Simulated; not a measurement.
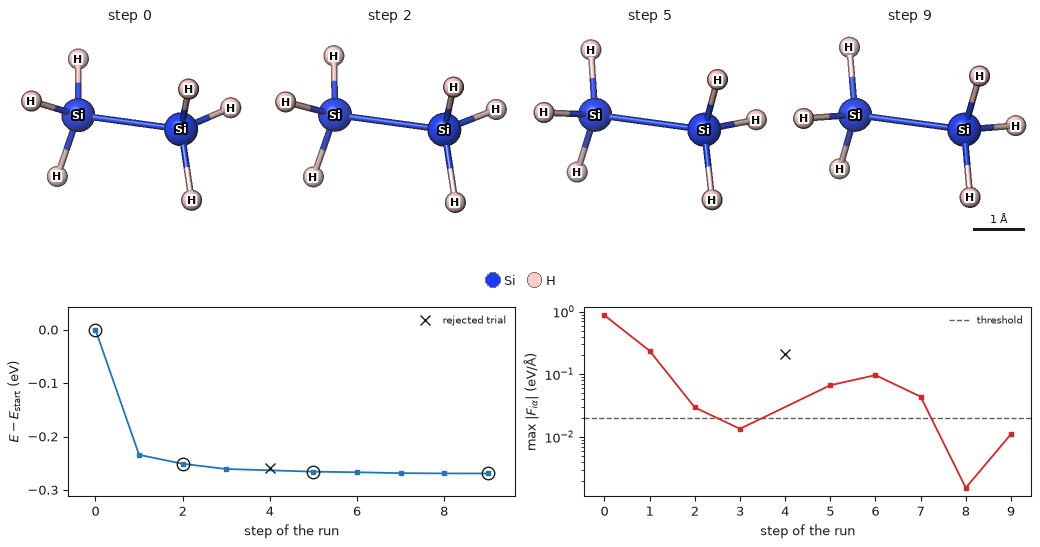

Frames of a relaxation of Si2H6, marked on the history of the run. The picture is a ball-and-stick view, seen at a tilt.

The run prepares the start of a later molecular dynamics calculation, from a guessed geometry.

Theory: RKS PBE/def2-SVP. (no spin polarisation; force threshold 0.02 eV/Å; at most 40 steps)

**Describe the path.**

The largest moves after the best rigid fit, 0.38 Å, are those of H atoms. Largest moves by element: H 0.38 Å, Si 0.07 Å. Some distances before and after: Si–Si 2.220 → 2.354 Å, H–Si 1.459 → 1.506 Å. Among other motions, groups turn about Si–Si by about 30°. After 8 accepted moves (9 points after the start) the energy has fallen by 0.269 eV. The largest force component goes from 0.87 to 0.011 eV/Å. The line search rejected the trial step at point 4 of the run, counted from 0. The forces were under the threshold at step 3 (counted from 0), but the run went on from there. Cost: 5.3 s on 1 thread of AMD EPYC 9R45 96-Core Processor (Zen 5), with other jobs on the host, peak memory 0.13 GiB. From step 0 to 2: H atoms move most (0.12 Å), energy −0.251 eV. From step 2 to 5: H atoms move most (0.21 Å), energy −0.015 eV. From step 5 to 9: H atoms move most (0.12 Å), energy −0.003 eV.

```json
{"step": "0", "E − E(0), eV": "0.0000", "largest force component, eV/Å": "0.8741", "note": ""}
{"step": "1", "E − E(0), eV": "-0.2342", "largest force component, eV/Å": "0.2366", "note": ""}
{"step": "2", "E − E(0), eV": "-0.2510", "largest force component, eV/Å": "0.0296", "note": ""}
{"step": "3", "E − E(0), eV": "-0.2607", "largest force component, eV/Å": "0.0135", "note": ""}
{"step": "4", "E − E(0), eV": "-0.2594", "largest force component, eV/Å": "0.2121", "note": "rejected"}
{"step": "5", "E − E(0), eV": "-0.2657", "largest force component, eV/Å": "0.0669", "note": ""}
{"step": "6", "E − E(0), eV": "-0.2669", "largest force component, eV/Å": "0.0970", "note": ""}
{"step": "7", "E − E(0), eV": "-0.2685", "largest force component, eV/Å": "0.0440", "note": ""}
{"step": "8", "E − E(0), eV": "-0.2690", "largest force component, eV/Å": "0.0015", "note": ""}
{"step": "9", "E − E(0), eV": "-0.2691", "largest force component, eV/Å": "0.0111", "note": ""}
```
